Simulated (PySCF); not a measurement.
# C7H10S: a tour of settings

Aim: see how C7H10S (`C=C/C=C(/C)C(C)=S`) answers to the choice of functional, basis, grid and SCF options.

Computed with PySCF 2.14.0, with density-fitted response routines of our own, on a single molecule in the gas phase. Atoms are numbered from 0 throughout.

## Step 1: The molecule as given

18 atoms, charge 0, multiplicity 1; geometry from: GFN2-xTB.

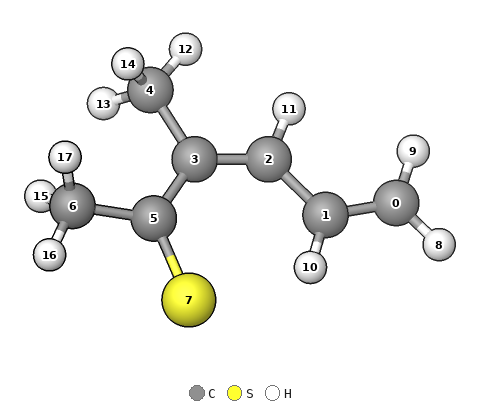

As it starts; carbon grey, sulfur yellow, hydrogen white, atoms numbered; sticks join atoms by distance.

## Step 2: TDDFT and polarisability: mPW1PW91/def2-SVPD

Job settings and geometry (Å):

```
{"job": {"kind": "uv", "xc": "mPW1PW91", "basis": "def2-SVPD", "nstates": 6, "ntriplets": 0, "tda": false}, "charge": 0, "multiplicity": 1}
C      3.416239     0.147662    -0.022319
C      2.170787    -0.326619    -0.113694
C      1.032651     0.524589     0.065504
C     -0.301316     0.249427     0.038531
C     -1.239186     1.405228     0.276716
C     -0.920067    -1.032665    -0.187865
C     -2.414752    -1.112870    -0.146677
S     -0.119124    -2.439371    -0.494234
H      4.274189    -0.487416    -0.156110
H      3.615888     1.186036     0.191825
H      2.007221    -1.369869    -0.327559
H      1.297496     1.559740     0.259732
H     -0.683616     2.328688     0.416378
H     -1.912785     1.539772    -0.568032
H     -1.845782     1.235622     1.165214
H     -2.859999    -0.473062    -0.908794
H     -2.731708    -2.137750    -0.323060
H     -2.794895    -0.790824     0.822788
```

With the program's defaults for keys left out, this is: TDDFT mPW1PW91/def2-SVPD, vertical, gas phase, core orbitals frozen in the response.

The run is started by

```
$ OMP_NUM_THREADS=1 python probes_run.py task.json out
```

This one command runs all jobs of the session in turn.

The program printed:

```text
coarse grid: 15432 points
cycle   1  E = -670.4192357295  dE =  9.297e-01  |g| = 4.130e-01  |ddm| = 9.482e+00
cycle   2  E = -670.3853150363  dE =  3.392e-02  |g| = 5.541e-01  |ddm| = 2.906e+00
cycle   3  E = -670.4647887623  dE = -7.947e-02  |g| = 1.681e-01  |ddm| = 1.625e+00
cycle   4  E = -670.4726733742  dE = -7.885e-03  |g| = 3.741e-02  |ddm| = 5.177e-01
cycle   5  E = -670.4729672734  dE = -2.939e-04  |g| = 2.022e-02  |ddm| = 1.603e-01
cycle   6  E = -670.4730795297  dE = -1.123e-04  |g| = 3.193e-03  |ddm| = 4.071e-02
cycle   7  E = -670.4730827882  dE = -3.258e-06  |g| = 1.012e-03  |ddm| = 1.069e-02
final grid: 143928 points
cycle   8  E = -670.5518245047  dE = -5.410e-05  |g| = 8.022e-03  |ddm| = 3.245e-01
cycle   9  E = -670.5517905100  dE =  3.399e-05  |g| = 1.291e-02  |ddm| = 5.557e-02
cycle  10  E = -670.5518417804  dE = -5.127e-05  |g| = 2.241e-03  |ddm| = 3.570e-02
cycle  11  E = -670.5518432015  dE = -1.421e-06  |g| = 4.480e-04  |ddm| = 6.601e-03
cycle  12  E = -670.5518432405  dE = -3.906e-08  |g| = 2.735e-04  |ddm| = 1.677e-03
cycle  13  E = -670.5518432620  dE = -2.151e-08  |g| = 5.015e-05  |ddm| = 6.697e-04
cycle  14  E = -670.5518432628  dE = -7.115e-10  |g| = 1.125e-05  |ddm| = 2.131e-04
converged SCF energy = -670.5518432628

Static polarisability (au): isotropic 119.904, principal 68.937 119.472 171.304

Singlet excitations
state   eV       nm        f      main configurations
  1   1.7928    691.6   0.00005   H->L 0.99
  2   3.5997    344.4   0.31332   H-1->L 0.98
  3   4.7051    263.5   0.00039   H->L+1 0.98
  4   4.9217    251.9   0.06181   H-2->L 0.82, H-1->L+1 0.17
  5   5.4708    226.6   0.00239   H-3->L 0.96
  6   5.6687    218.7   0.01080   H->L+2 0.91
```

It took 82 s on 1 thread of Arm Neoverse N1, shared host; peak memory 0.98 GiB.

The orbitals next to the gap, with their largest atomic shares:

| orbital | eV | atoms |
| --- | --- | --- |
| HOMO−3 | -9.72 | S7 31 %, C5 15 %, C4 12 % |
| HOMO−2 | -8.42 | S7 24 %, C5 21 %, C1 16 % |
| HOMO−1 | -6.67 | S7 26 %, C3 17 %, C0 15 % |
| HOMO | -6.05 | S7 71 %, C5 9 %, C6 5 % |
| LUMO | -2.78 | S7 25 %, C5 22 %, C2 15 % |
| LUMO+1 | -0.06 | C1 20 %, C0 20 %, C5 14 % |
| LUMO+2 | 0.53 | C4 19 %, S7 12 %, C6 11 % |

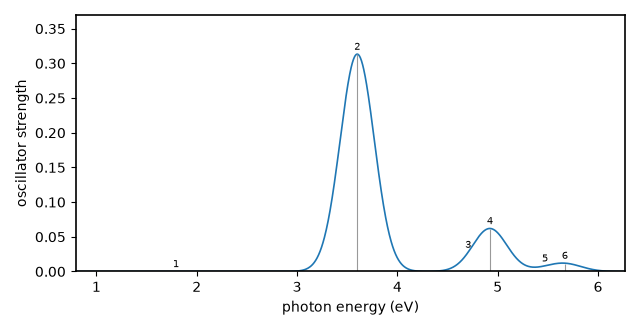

Absorption spectrum from the 6 singlet states computed; above the last one it falls off for lack of states. Lines are broadened to a width of 0.40 eV (Gaussian).

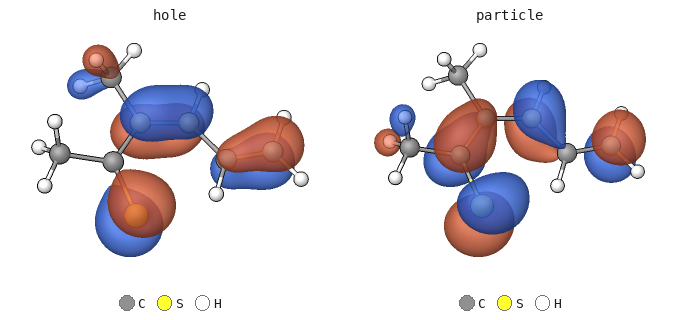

Leading natural transition orbitals of singlet state 2: the electron leaves the hole (left) for the particle orbital (right).

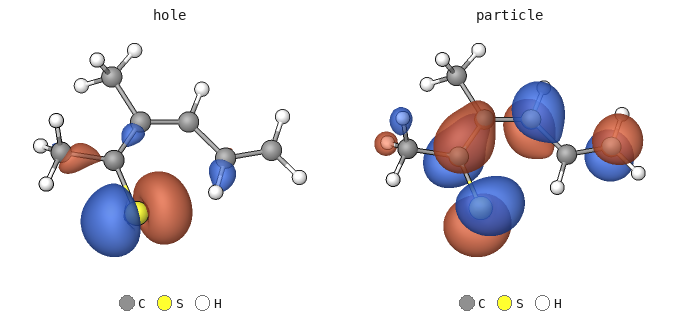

Leading natural transition orbitals of singlet state 1: the electron leaves the hole (left) for the particle orbital (right).

Further results of this job:

| property | computed |
| --- | --- |
| dipole moment (D) | 3.12 |
| polarisability (Å³) | 17.77 |
| HOMO–LUMO gap (eV) | 3.27 |
| −ε(HOMO) (eV) | 6.05 |

Orbitals, density, ELF and potential are computed afterwards from the orbital file.

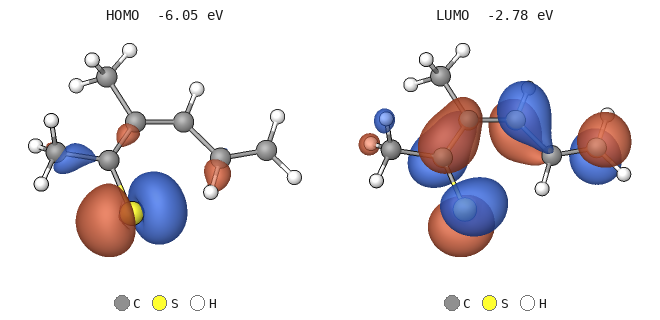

Frontier orbitals at mPW1PW91/def2-SVPD; each surface holds 70 % of the orbital's density, blue and red mark the sign.

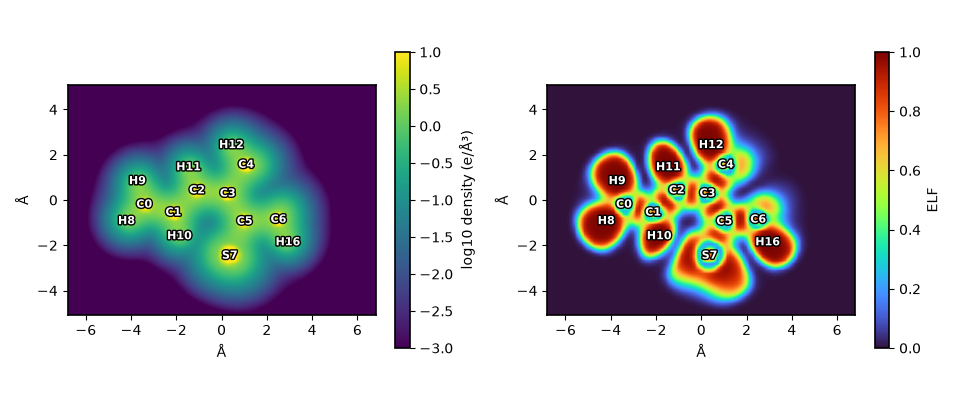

Density (left) and ELF (right) in a plane through or near 14 of the atoms.

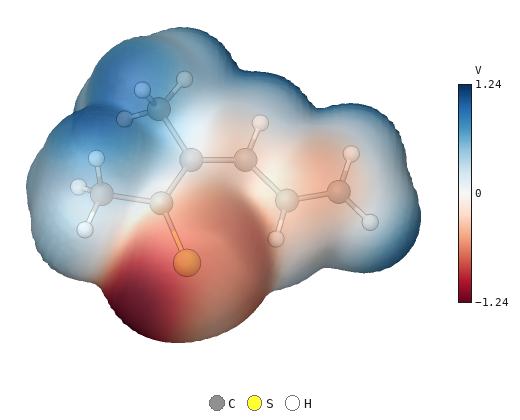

The potential that a unit positive charge feels on the 0.002 e/bohr³ surface, from -1.24 V near S7 to 1.04 V near H11.

## Step 3: J couplings: PBE0/pcSseg-1

Settings changed since step 2:

```diff
@@ -1,2 +1,2 @@
-{"job": {"kind": "uv", "xc": "mPW1PW91", "basis": "def2-SVPD", "nstates": 6, "ntriplets": 0, "tda": false}, "charge": 0, "multiplicity": 1}
+{"job": {"kind": "j", "xc": "PBE0", "basis": "pcSseg-1", "scf": {"max_cycle": 8, "conv": 0.01}}, "charge": 0, "multiplicity": 1}
 C      3.416239     0.147662    -0.022319
```

With the program's defaults for keys left out, this is: PBE0/pcSseg-1 indirect spin-spin coupling, non-relativistic, gas phase.

The program printed:

```text
final grid: 143928 points
cycle   1  E = -670.3169224294  dE =  1.005e+00  |g| = 4.217e-01  |ddm| = 4.078e+00
cycle   2  E = -670.2799456091  dE =  3.698e-02  |g| = 5.797e-01  |ddm| = 1.232e+00
cycle   3  E = -670.3637456308  dE = -8.380e-02  |g| = 1.716e-01  |ddm| = 8.888e-01
cycle   4  E = -670.3716180330  dE = -7.872e-03  |g| = 4.050e-02  |ddm| = 2.757e-01
converged SCF energy = -670.3716180330

Indirect spin-spin couplings (Hz)
  i      j    bonds     total        FC       PSO       DSO        SD
  0 C    1 C    1     95.089   104.256    -9.322     0.156         -
  0 C    2 C    2    -11.568   -11.957     0.416    -0.028         -
  0 C    3 C    3     17.759    16.812     1.011    -0.064         -
  0 C    4 C    4     -2.705    -2.724     0.066    -0.046         -
  0 C    5 C    4     -7.663    -7.487    -0.133    -0.043         -
  0 C    6 C    5      0.854     0.901     0.006    -0.052         -
  0 C    8 H    1    169.316   168.581     0.201     0.534         -
  0 C    9 H    1    161.861   161.073     0.208     0.579         -
  0 C   10 H    2     -5.676    -4.181    -1.032    -0.463         -
  0 C   11 H    3      9.502     9.732    -0.282     0.053         -
  0 C   12 H    5      0.196     0.198     0.085    -0.087         -
  0 C   13 H    5      5.806     5.866     0.148    -0.207         -
  0 C   14 H    5      6.084     6.142     0.143    -0.202         -
  0 C   15 H    6     -2.713    -2.662     0.133    -0.184         -
  0 C   16 H    6     -0.280    -0.220     0.150    -0.209         -
  0 C   17 H    6     -2.622    -2.571     0.130    -0.180         -
  1 C    2 C    1     78.669    82.076    -3.650     0.243         -
  1 C    3 C    2    -10.371   -10.492     0.118     0.003         -
  1 C    4 C    3      5.543     5.523     0.075    -0.055         -
  1 C    5 C    3      6.454     6.539    -0.121     0.036         -
  1 C    6 C    4     -0.309    -0.295     0.032    -0.046         -
  1 C    7 S    4      2.495     2.454     0.028     0.014         -
  1 C    8 H    2     -5.607    -3.805    -1.318    -0.483         -
  1 C    9 H    2     -8.654    -6.742    -1.427    -0.485         -
  1 C   10 H    1    163.896   162.723     0.175     0.998         -
  1 C   11 H    2     -4.538    -3.717    -0.649    -0.172         -
  1 C   12 H    4      0.296     0.338     0.118    -0.159         -
  1 C   13 H    4     -4.435    -4.379     0.181    -0.237         -
  1 C   14 H    4     -4.713    -4.657     0.177    -0.233         -
  1 C   15 H    5      2.215     2.267     0.123    -0.176         -
  1 C   16 H    5      0.279     0.361     0.124    -0.206         -
  1 C   17 H    5      2.193     2.244     0.120    -0.171         -
  2 C    3 C    1    109.091   117.405    -8.587     0.273         -
  2 C    4 C    2     -0.842    -0.531    -0.316     0.005         -
  2 C    5 C    2     -9.875   -10.629     0.732     0.022         -
  2 C    6 C    3      3.538     3.369     0.232    -0.063         -
  2 C    7 S    3      3.065     2.779     0.285     0.001         -
  2 C    8 H    3     16.269    16.385     0.341    -0.457         -
  2 C    9 H    3     11.907    11.929    -0.091     0.070         -
  2 C   10 H    2     -0.692    -0.081    -0.448    -0.163         -
  2 C   11 H    1    158.220   157.186     0.031     1.002         -
  2 C   12 H    3      5.390     5.664    -0.478     0.204         -
  2 C   13 H    3     10.905    11.041     0.147    -0.283         -
  2 C   14 H    3     11.105    11.245     0.130    -0.270         -
  2 C   15 H    4     -5.115    -5.110     0.211    -0.216         -
  2 C   17 H    4     -4.958    -4.954     0.206    -0.210         -
  3 C    4 C    1     55.782    56.750    -1.211     0.243         -
  3 C    5 C    1     80.602    84.273    -4.002     0.331         -
  3 C    6 C    2      3.292     3.417    -0.152     0.028         -
  3 C    7 S    2     -2.506    -2.846     0.343    -0.002         -
  3 C    8 H    4     -4.606    -4.706     0.376    -0.276         -
  3 C    9 H    4     -5.537    -5.710     0.351    -0.177         -
  3 C   10 H    3      3.633     3.921    -0.373     0.084         -
  3 C   11 H    2     -8.793    -7.218    -1.425    -0.150         -
  3 C   12 H    2     -3.836    -3.575    -0.217    -0.044         -
  3 C   13 H    2    -11.212   -11.249     0.037    -0.000         -
  3 C   14 H    2    -11.556   -11.601     0.045     0.001         -
  3 C   15 H    3      5.023     5.084    -0.140     0.079         -
  3 C   16 H    3      5.565     5.637     0.292    -0.363         -
  3 C   17 H    3      4.926     4.983    -0.144     0.086         -
  4 C    5 C    2      0.885     0.980    -0.133     0.038         -
  4 C    6 C    3      1.553     1.566    -0.054     0.042         -
  4 C    7 S    3      0.630     0.648     0.002    -0.020         -
  4 C    8 H    5      1.405     1.435     0.196    -0.227         -
  4 C    9 H    5      1.219     1.218     0.084    -0.083         -
  4 C   10 H    4     -0.720    -0.691     0.223    -0.252         -
  4 C   11 H    3      7.234     7.349    -0.272     0.157         -
  4 C   12 H    1    140.768   138.847     1.195     0.726         -
  4 C   13 H    1    142.368   140.336     1.284     0.748         -
  4 C   14 H    1    142.322   140.288     1.288     0.747         -
  4 C   16 H    4      1.579     1.573     0.321    -0.315         -
  5 C    6 C    1     54.957    56.941    -2.244     0.260         -
  5 C    7 S    1    -26.438    -7.526   -18.958     0.045         -
  5 C    8 H    5      3.272     3.360     0.084    -0.173         -
  5 C    9 H    5      3.004     3.120     0.059    -0.175         -
  5 C   10 H    4     -1.951    -1.638    -0.525     0.212         -
  5 C   11 H    3     12.339    12.307     0.386    -0.354         -
  5 C   12 H    3      6.413     6.448     0.307    -0.341         -
  5 C   13 H    3      4.909     5.008    -0.227     0.128         -
  5 C   14 H    3      4.952     5.056    -0.220     0.116         -
  5 C   15 H    2    -11.404   -11.437    -0.010     0.042         -
  5 C   16 H    2     -5.293    -4.755    -0.570     0.032         -
  5 C   17 H    2    -11.218   -11.239    -0.021     0.042         -
  6 C    7 S    2      0.395     2.242    -1.841    -0.006         -
  6 C    8 H    6     -0.354    -0.309     0.144    -0.189         -
  6 C    9 H    6     -0.282    -0.234     0.132    -0.179         -
  6 C   11 H    4      0.779     0.807     0.259    -0.286         -
  6 C   12 H    4      1.039     1.043     0.310    -0.314         -
  6 C   15 H    1    138.546   136.421     1.350     0.776         -
  6 C   16 H    1    148.228   146.531     0.941     0.756         -
  6 C   17 H    1    138.380   136.254     1.350     0.776         -
  7 S    8 H    6     -0.849    -0.631    -0.194    -0.024         -
  7 S    9 H    6     -0.738    -0.299    -0.378    -0.061         -
  7 S   10 H    5     -0.697    -1.098     0.248     0.153         -
  7 S   11 H    4     -1.217    -1.257     0.138    -0.099         -
  7 S   13 H    4     -1.272    -0.990    -0.214    -0.068         -
  7 S   14 H    4     -1.314    -1.031    -0.214    -0.070         -
  7 S   15 H    3      2.504     2.917    -0.320    -0.092         -
  7 S   16 H    3      0.659     1.416    -0.791     0.033         -
  7 S   17 H    3      2.505     2.926    -0.327    -0.094         -
  8 H    9 H    2     -3.734    -3.568     3.394    -3.559         -
  8 H   10 H    3      9.472     9.680     0.201    -0.409         -
  8 H   11 H    4     -2.750    -2.434     1.337    -1.653         -
  8 H   12 H    6     -0.201    -0.072     0.623    -0.752         -
  8 H   13 H    6     -2.911    -2.749     0.707    -0.870         -
  8 H   14 H    6     -3.029    -2.868     0.699    -0.860         -
  8 H   15 H    7      1.089     1.248     0.544    -0.703         -
  8 H   17 H    7      1.047     1.204     0.535    -0.692         -
  9 H   10 H    3     14.366    15.126     2.343    -3.103         -
  9 H   11 H    4     -1.939    -2.219    -1.516     1.796         -
  9 H   13 H    6     -2.698    -2.594     0.474    -0.578         -
  9 H   14 H    6     -2.809    -2.709     0.445    -0.545         -
  9 H   15 H    7      1.026     1.151     0.477    -0.602         -
  9 H   17 H    7      0.993     1.116     0.462    -0.585         -
 10 H   11 H    3      9.999    10.410     2.313    -2.724         -
 10 H   13 H    5      1.108     1.264     0.784    -0.940         -
 10 H   14 H    5      1.159     1.315     0.789    -0.945         -
 10 H   15 H    6     -0.775    -0.547     0.562    -0.790         -
 10 H   16 H    6     -0.438    -0.049     0.427    -0.816         -
 10 H   17 H    6     -0.793    -0.570     0.555    -0.779         -
 11 H   13 H    4     -3.477    -3.327     0.754    -0.904         -
 11 H   14 H    4     -3.687    -3.544     0.693    -0.835         -
 11 H   15 H    5      1.788     1.917     0.759    -0.888         -
 11 H   16 H    5      0.251     0.480     1.107    -1.335         -
 11 H   17 H    5      1.736     1.862     0.744    -0.871         -
 12 H   13 H    2    -14.074   -14.004     2.317    -2.387         -
 12 H   14 H    2    -14.120   -14.050     2.325    -2.395         -
 12 H   15 H    5      0.318     0.418     0.923    -1.023         -
 12 H   16 H    5      0.736     0.933     1.376    -1.573         -
 12 H   17 H    5      0.283     0.385     0.934    -1.035         -
 13 H   14 H    2    -18.294   -18.322     2.325    -2.297         -
 13 H   15 H    5      1.739     1.251    -2.126     2.614         -
 13 H   16 H    5      0.286     0.366     0.946    -1.025         -
 13 H   17 H    5      1.588     1.495    -0.254     0.347         -
 14 H   15 H    5      1.693     1.606    -0.229     0.316         -
 14 H   16 H    5      0.301     0.383     0.944    -1.026         -
 14 H   17 H    5      1.744     1.264    -2.095     2.574         -
 15 H   16 H    2    -13.970   -14.009     2.387    -2.348         -
 15 H   17 H    2    -19.741   -19.829     2.328    -2.240         -
 16 H   17 H    2    -13.803   -13.840     2.387    -2.350         -
```

Run time: 68 s. Hardware: 1 thread of Arm Neoverse N1, shared host; peak memory 1 GiB.

A normal end doesn't make this result sound: the SCF threshold of 0.01 Eh is far too loose; the reference is near a triplet instability, so Fermi-contact and spin-dipole terms are unreliable.

## Step 4: Nuclear shieldings: PBE0/pcSseg-1

Settings changed since step 3:

```diff
@@ -1,2 +1,2 @@
-{"job": {"kind": "j", "xc": "PBE0", "basis": "pcSseg-1", "scf": {"max_cycle": 8, "conv": 0.01}}, "charge": 0, "multiplicity": 1}
+{"job": {"kind": "nmr", "xc": "PBE0", "basis": "pcSseg-1", "pop": true, "scf": {"guess": "huckel"}}, "charge": 0, "multiplicity": 1}
 C      3.416239     0.147662    -0.022319
```

Level: GIAO PBE0/pcSseg-1 NMR shielding, non-relativistic, gas phase.

The program printed:

```text
final grid: 143928 points
cycle   1  E = -663.8423356418  dE =  2.689e+00  |g| = 4.386e+00  |ddm| = 6.885e+00
cycle   2  E = -597.5105249931  dE =  6.633e+01  |g| = 1.164e+01  |ddm| = 7.703e+01
cycle   3  E = -667.6393084590  dE = -7.013e+01  |g| = 2.888e+00  |ddm| = 7.680e+01
cycle   4  E = -668.3163141009  dE = -6.770e-01  |g| = 2.413e+00  |ddm| = 1.151e+01
cycle   5  E = -670.2460680748  dE = -1.930e+00  |g| = 6.289e-01  |ddm| = 3.697e+00
cycle   6  E = -670.2867349888  dE = -4.067e-02  |g| = 5.390e-01  |ddm| = 1.392e+00
cycle   7  E = -670.3696795488  dE = -8.294e-02  |g| = 9.093e-02  |ddm| = 6.720e-01
cycle   8  E = -670.3708853598  dE = -1.206e-03  |g| = 6.681e-02  |ddm| = 1.652e-01
cycle   9  E = -670.3720651204  dE = -1.180e-03  |g| = 9.549e-03  |ddm| = 6.500e-02
cycle  10  E = -670.3720821414  dE = -1.702e-05  |g| = 4.761e-03  |ddm| = 1.141e-02
cycle  11  E = -670.3720880315  dE = -5.890e-06  |g| = 1.369e-03  |ddm| = 5.935e-03
cycle  12  E = -670.3720885244  dE = -4.929e-07  |g| = 4.876e-04  |ddm| = 2.430e-03
cycle  13  E = -670.3720885864  dE = -6.195e-08  |g| = 1.405e-04  |ddm| = 5.164e-04
cycle  14  E = -670.3720885912  dE = -4.862e-09  |g| = 3.714e-05  |ddm| = 2.387e-04
cycle  15  E = -670.3720885916  dE = -3.729e-10  |g| = 1.345e-05  |ddm| = 5.812e-05
converged SCF energy = -670.3720885916

GIAO shielding tensors (ppm)
atom      isotropic    diamagn.    paramagn.     s11        s22        s33       span
  0 C       39.633     253.336    -213.703    -86.356     48.394    156.859    243.215
  1 C       38.778     253.968    -215.190    -74.934     19.926    171.342    246.276
  2 C       32.538     254.755    -222.216    -55.955     37.650    115.920    171.875
  3 C       50.353     260.009    -209.656    -39.567     34.909    155.718    195.284
  4 C      158.354     247.653     -89.299    136.985    157.268    180.809     43.824
  5 C      -70.331     257.244    -327.575   -228.544   -124.416    141.968    370.512
  6 C      139.467     248.026    -108.559    115.753    124.508    178.141     62.387
  7 S     -577.445    1058.914   -1636.358  -2027.253   -296.669    591.589   2618.842
  8 H       25.429      28.386      -2.957     22.471     24.839     28.978      6.507
  9 H       25.413      30.846      -5.433     20.904     25.759     29.576      8.672
 10 H       21.990      31.997     -10.006     15.060     20.965     29.946     14.886
 11 H       25.066      35.049      -9.983     21.646     22.451     31.099      9.453
 12 H       29.878      31.053      -1.174     25.675     29.486     34.474      8.799
 13 H       29.183      30.392      -1.208     25.381     28.266     33.903      8.522
 14 H       29.154      30.354      -1.200     25.447     28.135     33.881      8.434
 15 H       28.725      29.302      -0.577     24.753     29.322     32.099      7.345
 16 H       28.309      29.234      -0.925     24.310     29.092     31.525      7.216
 17 H       28.747      29.375      -0.627     24.757     29.362     32.122      7.365
```

It took 74 s on 1 thread of Arm Neoverse N1, shared host; peak memory 1 GiB.

Shifts follow as δ = σ(reference) − σ, with reference shieldings (ppm) from runs at the same level and on the same kind of geometry: ¹H TMS 31.72, ¹³C TMS 186.9, ³³S CS2 504. The references are single molecules in the gas phase. Atoms listed in one row are averaged.

| atoms | environment | σ (ppm) | δ (ppm) | δ scaled to CDCl3 |
| --- | --- | --- | --- | --- |
| C5 | thiocarbonyl carbon | -70.3 | 257.3 | 244.8 |
| C2 | alkene CH | 32.5 | 154.4 | 148.8 |
| C1 | alkene CH | 38.8 | 148.1 | 142.7 |
| C0 | terminal =CH2 carbon | 39.6 | 147.3 | 141.8 |
| C3 | fully substituted alkene carbon | 50.4 | 136.6 | 131.4 |
| C6 | methyl carbon | 139.5 | 47.5 | 44.4 |
| C4 | allylic methyl carbon | 158.4 | 28.6 | 26.0 |
| H10 | hydrogen on an alkene CH | 21.99 | 9.73 | 9.28 |
| H11 | hydrogen on an alkene CH | 25.07 | 6.65 | 6.38 |
| H9 | hydrogen on a terminal =CH2 carbon | 25.41 | 6.30 | 6.05 |
| H8 | hydrogen on a terminal =CH2 carbon | 25.43 | 6.29 | 6.03 |
| H15, H16, H17 | hydrogen on a methyl carbon | 28.59 | 3.12 | 3.05 |
| H12, H13, H14 | hydrogen on an allylic methyl carbon | 29.41 | 2.31 | 2.28 |
| S7 | thione sulfur | -577 | 1081 | – |

The scaled column applies a straight-line fit of computed shieldings to shifts measured in CDCl3, with any fitted terms for Cl, Br or S neighbours (root-mean-square error 0.16 ppm for H, 1.9 ppm for C).

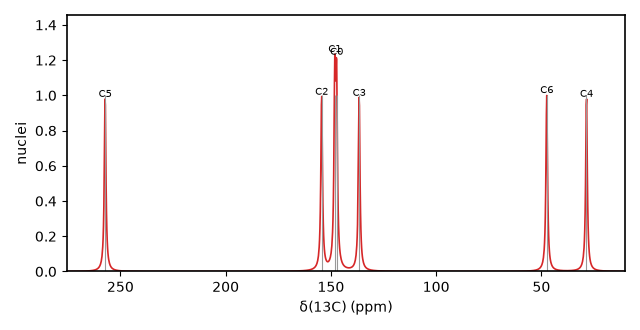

¹³C lines at the computed shifts, without couplings. Lines are broadened to a width of 0.91 ppm (Lorentzian).

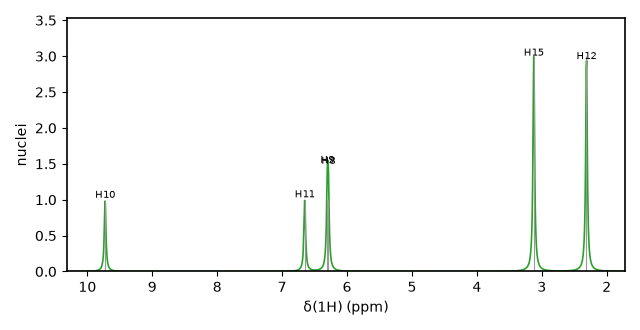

¹H lines at the computed shifts, without couplings. Lines are broadened to a width of 0.03 ppm (Lorentzian).

Charges from the same density, by scheme (e):

| atoms | Mulliken | IAO | Hirshfeld | ESP fit |
| --- | --- | --- | --- | --- |
| C0 | -0.12 | -0.27 | -0.07 | -0.31 |
| C1 | -0.14 | -0.14 | -0.05 | -0.14 |
| C2 | -0.03 | -0.10 | -0.02 | -0.23 |
| C3 | -0.24 | -0.02 | 0.00 | 0.22 |
| C4 | -0.14 | -0.42 | -0.12 | -0.59 |
| C5 | -0.36 | -0.04 | 0.04 | 0.15 |
| C6 | -0.15 | -0.43 | -0.12 | -0.36 |
| S7 | -0.10 | -0.13 | -0.11 | -0.27 |

IAO charges:

C0 -0.27; C1 -0.14; C2 -0.10; C3 -0.02; C4 -0.42; C5 -0.04; C6 -0.43; S7 -0.13; H8 0.16; H9 0.14; H10 0.17; H11 0.14; H12 0.15; H13 0.15; H14 0.15; H15 0.16; H16 0.17; H17 0.15

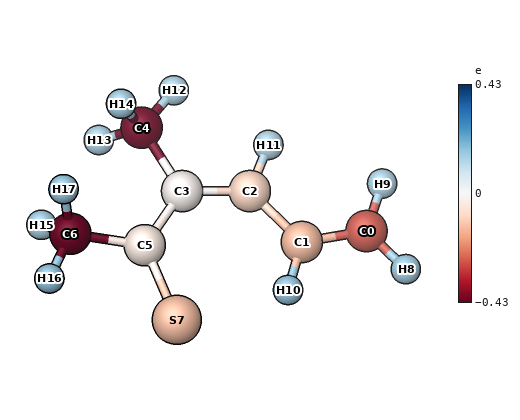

IAO charges, as colours on the atoms.

Mayer bond orders: C0–C1 1.85, C1–C2 1.15, C2–C3 1.68, C3–C4 1.10, C3–C5 1.04, C5–C6 1.07, C5–S7 1.79.

[end of part 1 of 2]
